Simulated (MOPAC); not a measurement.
**RM1 run of C4H2N2 (fumaronitrile)**

Aim: the vertical ionisation energy of C4H2N2 (fumaronitrile) at RM1, from 2 runs. 

Program for the calculation: MOPAC 23.2.5.

5 further runs of the same task are left out: 5 set aside as unsound or not needed.

**1. The structure to begin with**

C4H2N2: 8 atoms, total charge 0, spin state singlet. SMILES: `N#C/C=C/C#N`. The shape was relaxed beforehand at RM1.

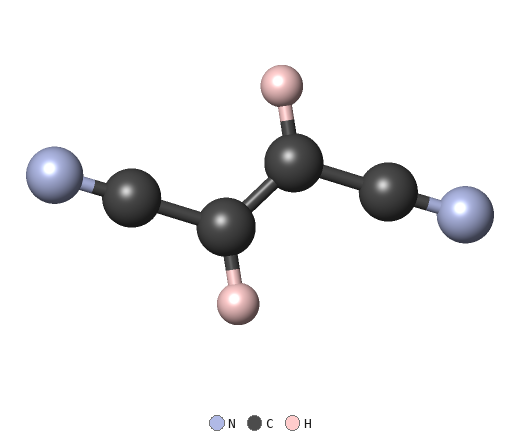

Viewed from a chosen angle; nitrogen light blue, carbon dark grey, hydrogen pink.

**2. Vibrational wavenumbers at RM1**

File job.mop:

```
RM1 FORCE THERMO AUX(PRECISION=9) THREADS=1
C4H2N2 frequencies

N      1.247766 +1    -2.458432 +1     1.126318 +1
C      0.966776 +1    -1.421690 +1     0.698605 +1
C      0.636857 +1    -0.141408 +1     0.174307 +1
C     -0.621968 +1     0.139883 +1    -0.176545 +1
C     -0.951852 +1     1.420152 +1    -0.700912 +1
N     -1.232778 +1     2.456846 +1    -1.128780 +1
H      1.470662 +1     0.567300 +1     0.086317 +1
H     -1.455736 +1    -0.568778 +1    -0.088582 +1
```

Run with:

```console
mopac job.mop
```

job.out:

```text
MOPAC v23.2.5
RM1 CALCULATION RESULTS
[...]
           Empirical Formula: C4 H2 N2  =     8 atoms
      MOLECULAR POINT GROUP   :   C2h
[...]
 DIPOLE           X         Y         Z       TOTAL
 POINT-CHG.     0.000     0.000    -0.000     0.000
 HYBRID        -0.000    -0.000    -0.000     0.000
 SUM            0.000     0.000    -0.000     0.000
          GRADIENT NORM =   0.11356
[...]
          ZERO POINT ENERGY      31.813 KCAL/MOL
[...]
 FREQUENCY           129.59         C 3 -- C 4         +25.9% (211.7%)      0.0%
[...]
 FREQUENCY           153.36         C 2 -- C 3         +22.0% (376.7%)      0.1%
[...]
 FREQUENCY          2448.54         C 5 -- N 6         +34.2% ( 69.6%)    100.0%
[...]
 FREQUENCY          2453.71         N 1 -- C 2         +34.2% ( 69.4%)    100.0%
[...]
 FREQUENCY          3029.28         C 4 -- H 8         +48.5% ( 70.8%)    100.0%
[...]
 FREQUENCY          3037.97         C 3 -- H 7         +49.0% ( 70.6%)    100.0%
[...]
   TEMP. (K)   PARTITION FUNCTION   H.O.F.    ENTHALPY  HEAT CAPACITY ENTROPY
                                   KCAL/MOL   CAL/MOLE    CAL/K/MOL  CAL/K/MOL
 298.00  VIB.     0.7474D+01                  1656.1579    11.6931     9.5548
         ROT.     0.4362D+05                   888.2803     2.9808    24.2106
         INT.     0.3260D+06                  2544.4382    14.6739    33.7654
         TRA.     0.6669D+27                  1480.4672     4.9680    38.9779
         TOT.                       81.294    4024.9054    19.6419    72.7433
 200.00  VIB.     0.3048D+01                   702.2311     7.7218     5.7258
         ROT.     0.2398D+05                   596.1613     2.9808    23.0219
[...]
           FORCE CONSTANT IN CARTESIAN COORDINATES (Millidynes/A)
    ATOM   CHEMICAL       X               Y               Z
   NUMBER   SYMBOL  FORCE CONSTANT  FORCE CONSTANT  FORCE CONSTANT
      1       N       21.104766        0.397507        0.385110
      2       C       27.303854        2.126507        1.629234
      3       C       11.935161       12.481538        2.260482
      4       C       11.935161       12.481538        2.260482
      5       C       27.303854        2.126507        1.629234
      6       N       21.104766        0.397507        0.385110
      7       H        1.527211        4.324655        0.357628
      8       H        1.527211        4.324655        0.357628
[...]
 * JOB ENDED NORMALLY *
[...]
```

Wall time 0.1 s (1 thread of AMD EPYC 7R13 (Zen 3), shared host).

**3. The doublet cation: the energy at RM1**

File run.mop:

```
RM1 CHARGE=1 1SCF UHF DOUBLET DISP THREADS=1 AUX(PRECISION=6)
C4H2N2

N 1.247766 1 -2.458432 1 1.126318 1
C 0.966776 1 -1.421690 1 0.698605 1
C 0.636857 1 -0.141408 1 0.174307 1
C -0.621968 1 0.139883 1 -0.176545 1
C -0.951852 1 1.420152 1 -0.700912 1
N -1.232778 1 2.456846 1 -1.128780 1
H 1.470662 1 0.567300 1 0.086317 1
H -1.455736 1 -0.568778 1 -0.088582 1
```

Run with:

```console
mopac run.mop
```

run.out:

```text
MOPAC v23.2.5
RM1 CALCULATION RESULTS
[...]
           Empirical Formula: C4 H2 N2  =     8 atoms
      MOLECULAR POINT GROUP   :   C2h
[...]
     SCF FIELD WAS ACHIEVED
[...]
                              SUM =        332.33390 KCAL/MOL = FINAL HEAT OF FORMATION
          TOTAL ENERGY            =       -935.11562 EV
          ELECTRONIC ENERGY       =      -2816.58426 EV
          CORE-CORE REPULSION     =       1881.46864 EV
          COSMO AREA              =        122.35 SQUARE ANGSTROMS
          COSMO VOLUME            =        105.03 CUBIC ANGSTROMS
          IONIZATION POTENTIAL    =         18.197223 EV
          ALPHA SOMO LUMO (EV)    =        -18.197 -8.076
          BETA  SOMO LUMO (EV)    =        -19.078-10.437
          NO. OF ALPHA ELECTRONS  =         14
          NO. OF BETA  ELECTRONS  =         13
          MOLECULAR WEIGHT        =         78.0732         POINT GROUP:  C2h
[...]
                             CARTESIAN COORDINATES
   1    N        1.247766000    -2.458432000     1.126318000
   2    C        0.966776000    -1.421690000     0.698605000
   3    C        0.636857000    -0.141408000     0.174307000
   4    C       -0.621968000     0.139883000    -0.176545000
   5    C       -0.951852000     1.420152000    -0.700912000
   6    N       -1.232778000     2.456846000    -1.128780000
   7    H        1.470662000     0.567300000     0.086317000
   8    H       -1.455736000    -0.568778000    -0.088582000
           Empirical Formula: C4 H2 N2  =     8 atoms
      MOLECULAR POINT GROUP   :   C2h
[...]
              NET ATOMIC CHARGES AND DIPOLE CONTRIBUTIONS
  ATOM NO.   TYPE          CHARGE      No. of ELECS.   s-Pop       p-Pop
    1          N           0.140216        4.8598     1.84989     3.00989
    2          C          -0.106186        4.1062     1.20312     2.90306
    3          C           0.259382        3.7406     1.19533     2.54528
    4          C           0.259404        3.7406     1.19532     2.54527
    5          C          -0.106191        4.1062     1.20313     2.90307
    6          N           0.140214        4.8598     1.84989     3.00989
    7          H           0.206591        0.7934     0.79341
    8          H           0.206571        0.7934     0.79343
 DIPOLE           X         Y         Z       TOTAL
 POINT-CHG.     0.000     0.000     0.000     0.000
 HYBRID        -0.000     0.000     0.000     0.000
 SUM           -0.000     0.000     0.000     0.000
[...]
                    (S**2)  =    0.784784
[...]
 * JOB ENDED NORMALLY *
[...]
```

It took 0.04 s on 1 thread of AMD EPYC 7R13 (Zen 3), shared host.

**4. Summary of results**

At RM1:

```
                                          quantity           value
                     run 2, RM1: heat of formation   81.3 kcal/mol
            run 2, RM1: lowest harmonic wavenumber        130 cm⁻¹
           run 2, RM1: highest harmonic wavenumber       3038 cm⁻¹
                     run 2, RM1: zero-point energy    133.1 kJ/mol
                      doublet cation: total energy    -34.36487 Eh
        doublet cation: HOMO energy (over α and β)       -18.20 eV
                 doublet cation: heat of formation  332.3 kcal/mol
                              doublet cation: ⟨S²⟩           0.785
vertical ionisation energy (to the doublet cation)       10.886 eV
```

In words: Removing an electron at fixed nuclei costs 10.89 eV (251 kcal/mol). All 18 modes (run 2, RM1) are real, so the shape is a minimum at this level.
